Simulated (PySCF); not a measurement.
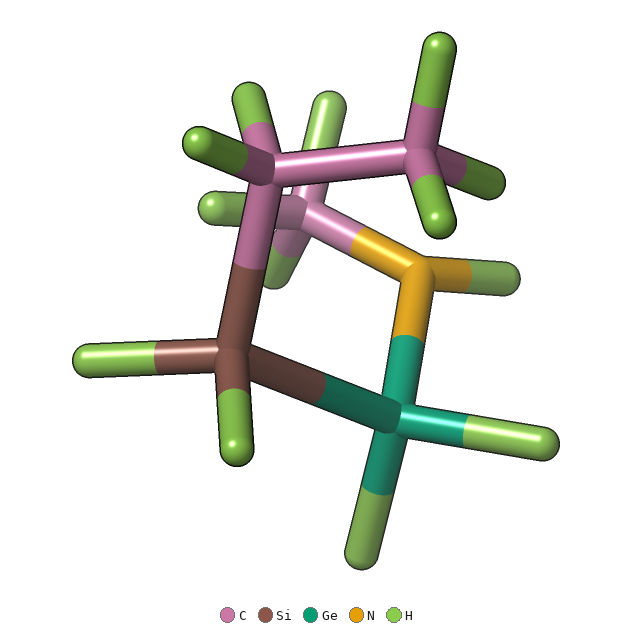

The computed structure is the end point of a GFN2-xTB optimisation. No frequency run is at hand to confirm it as a minimum. Properties computed with ωB97X-D/def2-SVPD, gas phase (PySCF 2.14.0). Excitations: vertical, linear response.

Estimate the HOMO energy (Kohn–Sham orbital).

Answer. −8.30 eV.

Estimate the mean static polarisability.

Answer. 104.2 bohr³.

What is the dipole moment?

Answer. 0.73 D.

Estimate the lowest vertical singlet excitation.

Answer. 5.42 eV.

The geometry is semi-empirical. Around Ge, Si such bond lengths and angles can be off by a tenth of an ångström or more and by several degrees, and values that hang on the shape move with them.

Run time: the TDDFT wB97X-D/def2-SVPD run behind this (19 atoms in its input) took 74 s (wall time) on one thread of Arm Neoverse V1, with a peak memory of 1.1 GiB. The host was shared with other jobs, which can slow a run.
